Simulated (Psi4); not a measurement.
# RbBr (SMILES [Br][Rb]) at B2PLYP/def2-TZVP (core potential, density fitting for correlation)

What is the vertical singlet–triplet gap of RbBr at B2PLYP/def2-TZVP (core potential, density fitting for correlation)? The job is set up through an ASE script.

The calculation is run with Psi4 1.11.

1 further run of the same task is left out (it didn't finish).

### 1 The molecule

RbBr: 2 atoms, total charge 0, spin state singlet. SMILES: `[Br][Rb]`. The bond length is the measured one.

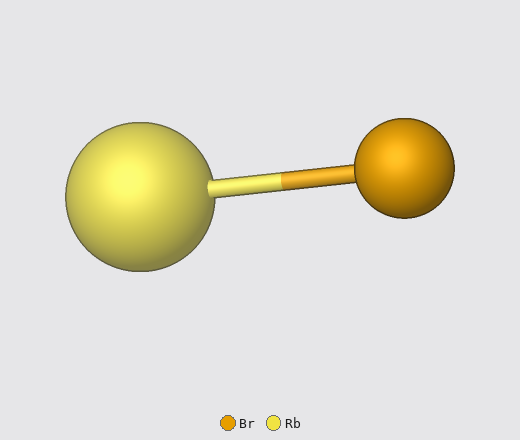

The structure, seen from a chosen angle (bromine amber, rubidium yellow).

### 2 The energy at B2PLYP/def2-TZVP (core potential, density fitting for correlation)

Input file brrb_ase.py:

```python
import numpy as np
from ase.calculators.psi4 import Psi4
from ase import Atoms

mol = Atoms(['Br', 'Rb'], positions=[
    [0.000000, 0.000000, 0.000000],
    [0.000000, 0.000000, 2.944744],
])
calc = Psi4(atoms=mol, method='b2plyp', basis='def2-TZVP', memory='1600MB', num_threads=1, charge=0, multiplicity=1, label='psi4-calc', reference='rks')
calc.psi4.set_options({'puream': True, 'e_convergence': 1e-09, 'd_convergence': 1e-08, 'scf_type': 'pk', 'dft_radial_points': 99, 'dft_spherical_points': 590, 'num_frozen_docc': 9})
mol.calc = calc

print(f'energy: {mol.get_potential_energy():.6f} eV')
```

Command:

```
$ python brrb_ase.py
```

psi4-calc.dat:

```text
[...]
    !!!  WARNING: ECP capability is in beta. Please check occupations closely.  !!!
[...]
  Running in c1 symmetry.
[...]
  Nuclear repulsion =   56.606218184348116
[...]
  Multiplicity = 1
[...]
  Nalpha       = 22
  Nbeta        = 22
[...]
    Number of basis functions: 81
[...]
   @RKS iter   1: -2597.37366808459183   -1.90245e+00   1.81648e-02 ADIIS/DIIS
[...]
   @RKS iter  10: -2597.75701112367688   -4.95675e-11   5.93406e-09 DIIS
[...]
    Orbital Energies [Eh]
    ---------------------
    Doubly Occupied:
       1A   -485.721023     2A    -63.473724     3A    -57.095715
       4A    -57.095715     5A    -57.095699     6A     -9.035251
       7A     -6.768537     8A     -6.768342     9A     -6.768342
      10A     -2.728766    11A     -2.728666    12A     -2.728666
      13A     -2.728511    14A     -2.728506    15A     -1.410467
      16A     -0.749436    17A     -0.723754    18A     -0.723754
      19A     -0.700307    20A     -0.252592    21A     -0.245185
      22A     -0.245185
[...]
  @RKS Final Energy: -2597.75701112367688
   => Energetics <=
    Nuclear Repulsion Energy =             56.6062181843481156
    One-Electron Energy =               -3739.8485917583320770
    Two-Electron Energy =                1130.7190920859504786
    DFT Exchange-Correlation Energy =     -45.2337296356432148
    Empirical Dispersion Energy =           0.0000000000000000
    VV10 Nonlocal Energy =                  0.0000000000000000
    Total Energy =                      -2597.7570111236768753
[...]
 Multipole Moments:
 ------------------------------------------------------------------------------------
     Multipole            Electronic (a.u.)      Nuclear  (a.u.)        Total (a.u.)
 ------------------------------------------------------------------------------------
 L = 1.  Multiply by 2.5417464519 to convert [e a0] to [Debye]
 Dipole X            :          0.0000000            0.0000000            0.0000000
 Dipole Y            :         -0.0000000            0.0000000           -0.0000000
 Dipole Z            :         81.2235473          -76.8205798            4.4029676
 Magnitude           :                                                    4.4029676
[...]
```

Standard output:

```text
energy: -70691.593096 eV
```

Wall time 3.3 s (1 thread of AMD EPYC 9R45 (Zen 5), shared host); peak memory 0.56 GiB.

### 3 The triplet, same level

Input file run_ase.py:

```python
import numpy as np
from ase.calculators.psi4 import Psi4
from ase import Atoms

a = Atoms(['Br', 'Rb'], positions=[
    [0.000000, 0.000000, 0.000000],
    [0.000000, 0.000000, 2.944744],
])
calc = Psi4(atoms=a, method='b2plyp', basis='def2-TZVP', memory='1600MB', num_threads=1, charge=0, multiplicity=3, label='brrb', reference='uks')
calc.psi4.set_options({'puream': True, 'e_convergence': 1e-09, 'd_convergence': 1e-08, 'scf_type': 'pk', 'dft_radial_points': 99, 'dft_spherical_points': 590, 'num_frozen_docc': 9, 'maxiter': 200})
a.calc = calc

print(f'energy: {a.get_potential_energy():.6f} eV')
```

Command:

```
$ python run_ase.py
```

brrb.dat:

```text
[...]
    !!!  WARNING: ECP capability is in beta. Please check occupations closely.  !!!
[...]
  Running in c1 symmetry.
[...]
  Nuclear repulsion =   56.606218184348116
[...]
  Multiplicity = 3
[...]
  Nalpha       = 23
  Nbeta        = 21
[...]
    Number of basis functions: 81
[...]
   @UKS iter   1: -2597.36696490435133   -1.89574e+00   1.63641e-02 DIIS/ADIIS
[...]
   @UKS iter  11: -2597.60774833973255   -5.72982e-11   4.61542e-09 DIIS
[...]
   @S^2 Observed:                2.004279430E+00
[...]
    Orbital Energies [Eh]
    ---------------------
    Alpha Occupied:
       1A   -485.927731     2A    -63.678749     3A    -57.306617
       4A    -57.298946     5A    -57.298906     6A     -9.241796
       7A     -6.989902     8A     -6.967809     9A     -6.967709
      10A     -2.944772    11A     -2.939453    12A     -2.939429
      13A     -2.923513    14A     -2.923478    15A     -1.396893
      16A     -0.943956    17A     -0.711388    18A     -0.707185
      19A     -0.706550    20A     -0.471131    21A     -0.418573
      22A     -0.416075    23A     -0.107143
    Alpha Virtual:
      24A     -0.004928    25A     -0.002163    26A      0.000275
[...]
  @UKS Final Energy: -2597.60774833973255
   => Energetics <=
    Nuclear Repulsion Energy =             56.6062181843481156
    One-Electron Energy =               -3732.9382303713155125
    Two-Electron Energy =                1123.8845734452099805
    DFT Exchange-Correlation Energy =     -45.1603095979752780
    Empirical Dispersion Energy =           0.0000000000000000
    VV10 Nonlocal Energy =                  0.0000000000000000
    Total Energy =                      -2597.6077483397330070
[...]
 Multipole Moments:
 ------------------------------------------------------------------------------------
     Multipole            Electronic (a.u.)      Nuclear  (a.u.)        Total (a.u.)
 ------------------------------------------------------------------------------------
 L = 1.  Multiply by 2.5417464519 to convert [e a0] to [Debye]
 Dipole X            :         -0.0000008            0.0000000           -0.0000008
 Dipole Y            :         -0.0000024            0.0000000           -0.0000024
 Dipole Z            :         75.9564937          -76.8205798           -0.8640860
 Magnitude           :                                                    0.8640860
[...]
```

The script printed:

```text
energy: -70687.299923 eV
```

Wall time 5.1 s (1 thread of AMD EPYC 9R45 (Zen 5), shared host); peak memory 0.56 GiB.

### 4 Outcome

Level: B2PLYP/def2-TZVP (core potential, density fitting for correlation), 9 core orbitals frozen.

| quantity | value |
| --- | --- |
| singlet: total energy | -2597.86815 Eh |
| singlet: HOMO energy (SCF part's orbitals) | -6.67 eV |
| singlet: LUMO energy (SCF part's orbitals) | -1.02 eV |
| singlet: HOMO–LUMO gap (SCF part's orbitals) | 5.66 eV |
| triplet: total energy | -2597.71038 Eh |
| triplet: HOMO energy (SCF part's orbitals) (highest over α and β) | -2.92 eV |
| triplet: ⟨S²⟩ | 2.004 |
| vertical energy of the triplet above the singlet | 4.293 eV |

At this shape the triplet lies 4.29 eV (99 kcal/mol) above the singlet.
